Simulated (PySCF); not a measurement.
# C4H2N2 (fumaronitrile): levels of theory compared

We compute a comparison of 6 runs (B3LYP/6-31G*, B2PLYP/pcseg-1, PBE0/def2-SVP, SVWN5/6-311+G**, PBE0/def2-TZVP) of C4H2N2 (fumaronitrile). The job is set up through a Python script.

Program for the calculation: PySCF 2.14.0.

### 1 Starting point

C4H2N2 has 8 atoms, charge 0, and is taken as a singlet. SMILES: `N#C/C=C/C#N`. The shape is that of a PBE0-D4/def2-TZVP optimisation.

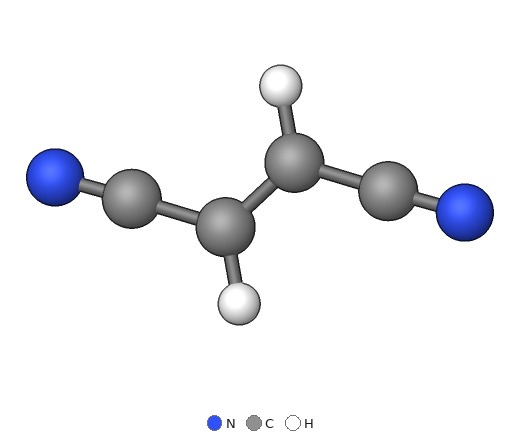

The structure, seen from a chosen angle (nitrogen blue, carbon grey, hydrogen white).

### 2 Energy and gradient at B3LYP/6-31G(d) (spherical functions) (run 1)

Input file calc.py:

```python
# fumaronitrile
from pyscf import gto, dft

mol = gto.Mole()
mol.atom = [
    ('N', (1.244320, -2.464580, 1.128590)),
    ('C', (0.953880, -1.434180, 0.703710)),
    ('C', (0.623540, -0.156980, 0.183070)),
    ('C', (-0.623580, 0.156950, -0.183090)),
    ('C', (-0.953900, 1.434180, -0.703690)),
    ('N', (-1.244220, 2.464600, -1.128590)),
    ('H', (1.432450, 0.559890, 0.094000)),
    ('H', (-1.432500, -0.559890, -0.093990)),
]
mol.max_memory = 1860
mol.basis = '6-31g*'
mol.verbose = 4
mol.spin = 0
mol.charge = 0
mol.build()

mf = dft.RKS(mol)
mf.xc = 'b3lyp'
mf.conv_tol = 1e-10
mf.grids.level = 5
mf.kernel()
if not mf.converged:
    mf = mf.newton().run(mf.mo_coeff, mf.mo_occ)

etot = mf.e_tot
print(f'total energy: {etot:.8f} hartree')
grad = mf.nuc_grad_method().kernel()
mf.analyze()
```

On the command line:

```console
$ OMP_NUM_THREADS=1 python calc.py
```

Standard output:

```text
PySCF version 2.14.0

[... 96 lines left out ...]
Two-electron Energy =                  250.046402090831464
[... 10 lines left out ...]
MO #7   energy= -0.943190623907383 occ= 2
[... 8 lines left out ...]
MO #16  energy= -0.385726647427438 occ= 2
[... 8 lines left out ...]
MO #25  energy= 0.0914238254955482 occ= 0
[... 8 lines left out ...]
MO #34  energy= 0.489362327986435  occ= 0
[... 8 lines left out ...]
MO #43  energy= 0.683411110238351  occ= 0
[... 8 lines left out ...]
MO #52  energy= 0.962015045778866  occ= 0
[... 8 lines left out ...]
MO #61  energy= 1.5030661722991    occ= 0
[... 8 lines left out ...]
MO #70  energy= 1.92199829049027   occ= 0
[... 8 lines left out ...]
MO #79  energy= 2.46206760799997   occ= 0
[... 8 lines left out ...]
MO #88  energy= 3.36596510604454   occ= 0
[... 60 lines left out ...]
pop of  4 C 3s            0.01473
pop of  4 C 2px           0.95773
pop of  4 C 2py           1.01711
pop of  4 C 2pz           0.97769
pop of  4 C 3px           0.00417
pop of  4 C 3py           0.01873
pop of  4 C 3pz           0.00423
pop of  4 C 3dxy          0.00141
pop of  4 C 3dyz          0.00169
pop of  4 C 3dz^2         0.00090
pop of  4 C 3dxz          0.00035
pop of  4 C 3dx2-y2       0.00146
pop of  5 N 1s            1.99990
pop of  5 N 2s            1.56917
pop of  5 N 3s            0.01502
pop of  5 N 2px           1.07829
pop of  5 N 2py           1.38494
pop of  5 N 2pz           1.09894
pop of  5 N 3px           0.00060
pop of  5 N 3py           0.00288
pop of  5 N 3pz           0.00122
pop of  5 N 3dxy          0.00322
pop of  5 N 3dyz          0.00433
pop of  5 N 3dz^2         0.00178
pop of  5 N 3dxz          0.00070
pop of  5 N 3dx2-y2       0.00455
pop of  6 H 1s            0.83241
pop of  6 H 2s            0.01103
pop of  7 H 1s            0.83241
pop of  7 H 2s            0.01103
 ** Mulliken atomic charges  **
charge of    0N =     -0.16555
charge of    1C =      0.08907
charge of    2C =     -0.08008
charge of    3C =     -0.08008
charge of    4C =      0.08907
charge of    5N =     -0.16556
charge of    6H =      0.15656
charge of    7H =      0.15656
Dipole moment(X, Y, Z, Debye): -0.00020, -0.00004,  0.00003
```

Wall time 66 s (1 thread of Intel Xeon at 2.50GHz (Skylake/Cascade Lake), shared host); peak memory 0.89 GiB.

### 3 The energy at B2PLYP/pcseg-1 (run 2)

Input file run.py:

```python
# fumaronitrile
from pyscf import gto, dft, mp

mol = gto.M(
    atom='''
N    1.244320  -2.464580   1.128590
C    0.953880  -1.434180   0.703710
C    0.623540  -0.156980   0.183070
C   -0.623580   0.156950  -0.183090
C   -0.953900   1.434180  -0.703690
N   -1.244220   2.464600  -1.128590
H    1.432450   0.559890   0.094000
H   -1.432500  -0.559890  -0.093990
''',
    spin=0,
    max_memory=1860,
    basis='pcseg-1',
    verbose=4,
)

mf = dft.RKS(mol)
mf.xc = '0.53*HF + 0.47*B88, 0.73*LYP'
mf.grids.level = 5
mf.conv_tol = 1e-10
mf.kernel()
if not mf.converged:
    mf = mf.newton().run(mf.mo_coeff, mf.mo_occ)

pt = mp.MP2(mf, frozen=6).run()
e_final = mf.e_tot + 0.27 * pt.e_corr
print('PT2 part  %.8f' % (0.27 * pt.e_corr))
print(f'total energy: {e_final:.8f} hartree')
mf.analyze()
```

On the command line:

```console
$ OMP_NUM_THREADS=1 python run.py
```

Standard output:

```text
PySCF version 2.14.0

[... 92 lines left out ...]
Total Energy =                        -262.485542089376452
[... 10 lines left out ...]
MO #4   energy= -10.7205460344619  occ= 2
[... 8 lines left out ...]
MO #13  energy= -0.558101768013491 occ= 2
[... 8 lines left out ...]
MO #22  energy= 0.0424412675251342 occ= 0
[... 8 lines left out ...]
MO #31  energy= 0.361806684381149  occ= 0
[... 8 lines left out ...]
MO #40  energy= 0.607837026003799  occ= 0
[... 8 lines left out ...]
MO #49  energy= 0.891011751023494  occ= 0
[... 8 lines left out ...]
MO #58  energy= 1.40542712855141   occ= 0
[... 8 lines left out ...]
MO #67  energy= 1.77361027981032   occ= 0
[... 8 lines left out ...]
MO #76  energy= 2.2090526405336    occ= 0
[... 8 lines left out ...]
MO #85  energy= 2.89995592195622   occ= 0
[... 8 lines left out ...]
MO #94  energy= 3.69743660602308   occ= 0
[... 66 lines left out ...]
pop of  4 C 3pz           0.00347
pop of  4 C 3dxy          0.00217
pop of  4 C 3dyz          0.00231
pop of  4 C 3dz^2         0.00124
pop of  4 C 3dxz          0.00054
pop of  4 C 3dx2-y2       0.00208
pop of  5 N 1s            1.99995
pop of  5 N 2s            1.56799
pop of  5 N 3s            0.01612
pop of  5 N 2px           1.08731
pop of  5 N 2py           1.39337
pop of  5 N 2pz           1.11008
pop of  5 N 3px           0.00041
pop of  5 N 3py           0.00223
pop of  5 N 3pz           0.00117
pop of  5 N 3dxy          0.00347
pop of  5 N 3dyz          0.00430
pop of  5 N 3dz^2         0.00189
pop of  5 N 3dxz          0.00078
pop of  5 N 3dx2-y2       0.00437
pop of  6 H 1s            0.83418
pop of  6 H 2s            0.01521
pop of  6 H 2px           0.00093
pop of  6 H 2py           0.00083
pop of  6 H 2pz           0.00017
pop of  7 H 1s            0.83418
pop of  7 H 2s            0.01521
pop of  7 H 2px           0.00093
pop of  7 H 2py           0.00083
pop of  7 H 2pz           0.00017
 ** Mulliken atomic charges  **
charge of    0N =     -0.19344
charge of    1C =      0.11543
charge of    2C =     -0.07068
charge of    3C =     -0.07068
charge of    4C =      0.11543
charge of    5N =     -0.19344
charge of    6H =      0.14869
charge of    7H =      0.14869
Dipole moment(X, Y, Z, Debye): -0.00019, -0.00007,  0.00005
```

Run time: 51 s. Hardware: 1 thread of Intel Xeon at 2.50GHz (Skylake/Cascade Lake), shared host; peak memory 0.48 GiB.

Run 3 isn't shown in full; the table further down has it.

### 4 Energy and forces at PBE0/def2-SVP (run 4)

Input file geometry.xyz:

```xyz
8

N      1.244320    -2.464580     1.128590
C      0.953880    -1.434180     0.703710
C      0.623540    -0.156980     0.183070
C     -0.623580     0.156950    -0.183090
C     -0.953900     1.434180    -0.703690
N     -1.244220     2.464600    -1.128590
H      1.432450     0.559890     0.094000
H     -1.432500    -0.559890    -0.093990
```

Input file run.py:

```python
import pyscf.grad
from pyscf import gto, dft

mol = gto.M(
    atom='geometry.xyz',
    verbose=4,
    basis='def2-svp',
    max_memory=1860,
)

mf = dft.RKS(mol)
mf.xc = 'pbe0'
mf.grids.level = 5
mf.conv_tol = 1e-10
mf.kernel()
if not mf.converged:
    mf = mf.newton().run(mf.mo_coeff, mf.mo_occ)

e_tot = mf.e_tot
print(f'total energy: {e_tot:.8f} hartree')
grad = mf.Gradients().kernel()
dip = mf.dip_moment()
pop, q = mf.mulliken_pop()
```

On the command line:

```console
$ OMP_NUM_THREADS=1 python run.py
```

Standard output:

```text
PySCF version 2.14.0

[... 77 lines left out ...]
converged SCF energy = -262.556762870718
total energy: -262.55676287 hartree
[... 12 lines left out ...]
Dipole moment(X, Y, Z, Debye): -0.00019, -0.00004,  0.00003
[... 64 lines left out ...]
pop of  4 C 3py           0.21445
pop of  4 C 3pz           0.32079
pop of  4 C 3dxy          0.01316
pop of  4 C 3dyz          0.01259
pop of  4 C 3dz^2         0.00729
pop of  4 C 3dxz          0.00323
pop of  4 C 3dx2-y2       0.01053
pop of  5 N 1s            1.98899
pop of  5 N 2s            1.09307
pop of  5 N 3s            0.52489
pop of  5 N 2px           0.65695
pop of  5 N 2py           0.87342
pop of  5 N 2pz           0.67112
pop of  5 N 3px           0.39241
pop of  5 N 3py           0.36216
pop of  5 N 3pz           0.38474
pop of  5 N 3dxy          0.00901
pop of  5 N 3dyz          0.00928
pop of  5 N 3dz^2         0.00481
pop of  5 N 3dxz          0.00211
pop of  5 N 3dx2-y2       0.00842
pop of  6 H 1s            0.72975
pop of  6 H 2s            0.13990
pop of  6 H 2px           0.01089
pop of  6 H 2py           0.00942
pop of  6 H 2pz           0.00438
pop of  7 H 1s            0.72976
pop of  7 H 2s            0.13990
pop of  7 H 2px           0.01089
pop of  7 H 2py           0.00942
pop of  7 H 2pz           0.00438
 ** Mulliken atomic charges  **
charge of    0N =      0.01863
charge of    1C =     -0.06079
charge of    2C =     -0.06351
charge of    3C =     -0.06348
charge of    4C =     -0.06081
charge of    5N =      0.01863
charge of    6H =      0.10567
charge of    7H =      0.10566
```

Wall time 74 s (1 thread of Intel Xeon at 2.50GHz (Skylake/Cascade Lake), shared host); peak memory 0.95 GiB.

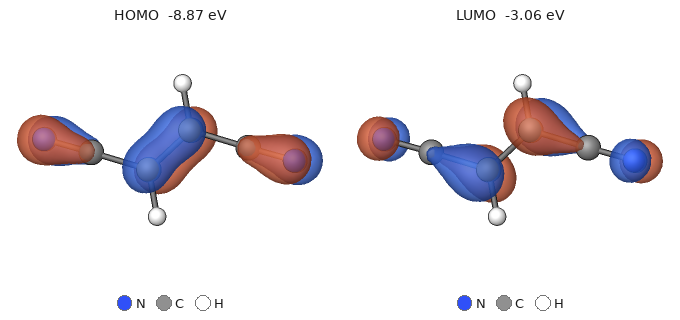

Frontier orbitals of this run, surfaces at ±0.2 Å^-3/2.

Run 5 isn't shown in full; the table further down has it.

### 5 Energy and forces at PBE0/def2-TZVP (run 6)

Input file run.py:

```python
from pyscf import gto, dft

system = gto.M(
    atom='''
N    1.244320  -2.464580   1.128590
C    0.953880  -1.434180   0.703710
C    0.623540  -0.156980   0.183070
C   -0.623580   0.156950  -0.183090
C   -0.953900   1.434180  -0.703690
N   -1.244220   2.464600  -1.128590
H    1.432450   0.559890   0.094000
H   -1.432500  -0.559890  -0.093990
''',
    verbose=4,
    charge=0,
    basis='def2-tzvp',
    spin=0,
    max_memory=1860,
)

ks = dft.RKS(system)
ks.xc = 'pbe0'
ks.conv_tol = 1e-10
ks.grids.level = 5
ks.kernel()
if not ks.converged:
    ks = ks.newton().run(ks.mo_coeff, ks.mo_occ)

etot = ks.e_tot
print(f'total energy: {etot:.8f} hartree')
grad = ks.nuc_grad_method().kernel()
ks.analyze()
```

On the command line:

```console
$ OMP_NUM_THREADS=1 python run.py
```

Standard output:

```text
PySCF version 2.14.0

[... 97 lines left out ...]
DFT Exchange-Correlation Energy =      -35.812016496647573
[... 19 lines left out ...]
MO #18  energy= -0.388934732515512 occ= 2
[... 17 lines left out ...]
MO #36  energy= 0.257047725327169  occ= 0
[... 17 lines left out ...]
MO #54  energy= 0.588654361173706  occ= 0
[... 17 lines left out ...]
MO #72  energy= 1.15695928804387   occ= 0
[... 17 lines left out ...]
MO #90  energy= 1.52223590814122   occ= 0
[... 17 lines left out ...]
MO #108 energy= 2.33718030175644   occ= 0
[... 17 lines left out ...]
MO #126 energy= 2.82077449809981   occ= 0
[... 17 lines left out ...]
MO #144 energy= 3.32369108721306   occ= 0
[... 17 lines left out ...]
MO #162 energy= 4.14084940185018   occ= 0
[... 17 lines left out ...]
MO #180 energy= 5.04042124970947   occ= 0
[... 17 lines left out ...]
MO #198 energy= 32.144228393406    occ= 0
[... 170 lines left out ...]
pop of  5 N 4pz           0.00018
pop of  5 N 3dxy          0.00355
pop of  5 N 3dyz          0.00491
pop of  5 N 3dz^2         0.00196
pop of  5 N 3dxz          0.00077
pop of  5 N 3dx2-y2       0.00527
pop of  5 N 4dxy          0.00007
pop of  5 N 4dyz          0.00015
pop of  5 N 4dz^2         0.00005
pop of  5 N 4dxz          0.00001
pop of  5 N 4dx2-y2       0.00017
pop of  5 N 4f-3          0.00023
pop of  5 N 4f-2          0.00013
pop of  5 N 4f-1          0.00010
pop of  5 N 4f+0          0.00018
pop of  5 N 4f+1          0.00001
pop of  5 N 4f+2          0.00030
pop of  5 N 4f+3          0.00025
pop of  6 H 1s            0.81592
pop of  6 H 2s            0.00687
pop of  6 H 3s            0.00338
pop of  6 H 2px           0.00051
pop of  6 H 2py           0.00047
pop of  6 H 2pz           0.00013
pop of  7 H 1s            0.81592
pop of  7 H 2s            0.00687
pop of  7 H 3s            0.00338
pop of  7 H 2px           0.00051
pop of  7 H 2py           0.00047
pop of  7 H 2pz           0.00013
 ** Mulliken atomic charges  **
charge of    0N =     -0.17947
charge of    1C =      0.10676
charge of    2C =     -0.10000
charge of    3C =     -0.10000
charge of    4C =      0.10676
charge of    5N =     -0.17947
charge of    6H =      0.17272
charge of    7H =      0.17272
Dipole moment(X, Y, Z, Debye): -0.00020, -0.00005,  0.00003
```

Run time: 5.3 min. Hardware: 1 thread of Intel Xeon at 2.50GHz (Skylake/Cascade Lake), shared host; peak memory 3.1 GiB.

### 6 The series

| run | level | task | frozen core orbitals | energy (Eh) | dipole moment (D) | HOMO energy (eV) | LUMO energy (eV) | wall time |
| --- | --- | --- | --- | --- | --- | --- | --- | --- |
| 1 | B3LYP/6-31G* (spherical functions) | gradient | – | -263.061898 | 0.00 | -8.39 | -2.99 | 66 s |
| 2 | B2PLYP/pcseg-1 | energy | 6 | -262.761948 | 0.00 | -9.85 | -1.84 | 51 s |
| 3 | B3LYP/6-31G* (Cartesian functions) | gradient | – | -263.068925 | 0.00 | -8.40 | -3.00 | 67 s |
| 4 | PBE0/def2-SVP | gradient | – | -262.556763 | 0.00 | -8.87 | -3.06 | 74 s |
| 5 | SVWN5/6-311+G** | gradient | – | -260.852402 | 0.00 | -8.12 | -4.34 | 98 s |
| 6 | PBE0/def2-TZVP | gradient | – | -262.850717 | 0.00 | -8.94 | -3.18 | 5.3 min |

### 7 Results

| quantity | value |
| --- | --- |
| run 6: total energy | -262.85072 Eh |
| run 6: dipole moment | 0.00 D |
| run 6: HOMO energy | -8.94 eV |
| run 6: LUMO energy | -3.18 eV |
| run 6: HOMO–LUMO gap | 5.76 eV |
| run 6: largest force on an atom | 0.010 eV/Å |

**Reading.** The HOMO–LUMO gap runs from 3.79 eV (SVWN5/6-311+G**) to 8.01 eV (B2PLYP/pcseg-1). The two ends differ in method and basis. A double hybrid's value is that of its SCF part. Totals of different functionals can't be ranked against each other. All runs together took 11 min, the longest 5.3 min.
